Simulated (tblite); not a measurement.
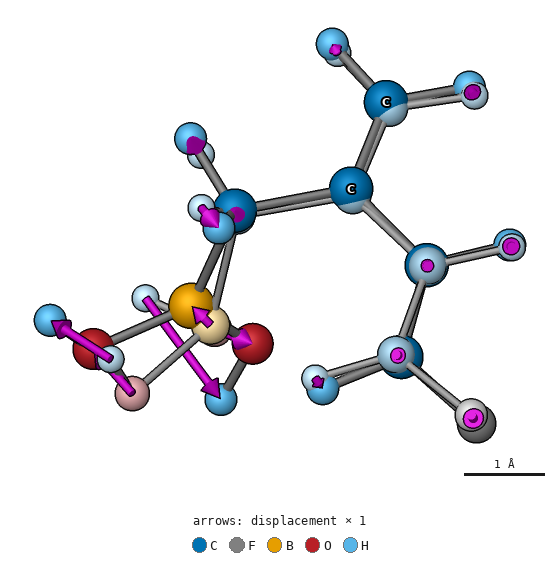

This is a relaxation of C$_{5}$H$_{8}$BFO$_{2}$. The starting structure is drawn faded, the final one solid; purple arrows show the displacements, at their true length. The two geometries are superimposed by the best rigid fit.

Style: ball-and-stick. Shown at a tilt.

Method: tblite 0.8.0, GFN2-xTB geometry optimisation, gas phase. 

### Atoms of which element are displaced furthest, and by how much?

Hydrogen: up to 1.62 Å, against 0.85 Å for oxygen.

### Describe the change and its energy.

After 129 geometry steps the energy has fallen by 1.542 eV. An H atom moves most after the best rigid fit: 1.62 Å. Largest moves by element: H 1.62 Å, O 0.85 Å, F 0.38 Å, B 0.34 Å, C 0.27 Å. Among the contacts that change: B–O 1.486 → 1.343 Å, B–O 1.456 → 1.362 Å, H–O 0.997 → 0.958 Å, B–C 1.585 → 1.610 Å. Bond angles that change, for instance: B–O–H 104.4° → 114.6°, B–O–H 107.4° → 117.2°, F–C–H 120.9° → 111.6°.

Run time: the GFN2-xTB geometry optimisation behind this (17 atoms in its input) needed 0.68 s on one thread of Arm Neoverse V2, with a peak memory of 0.18 GiB. The host was shared, so the time is rough.
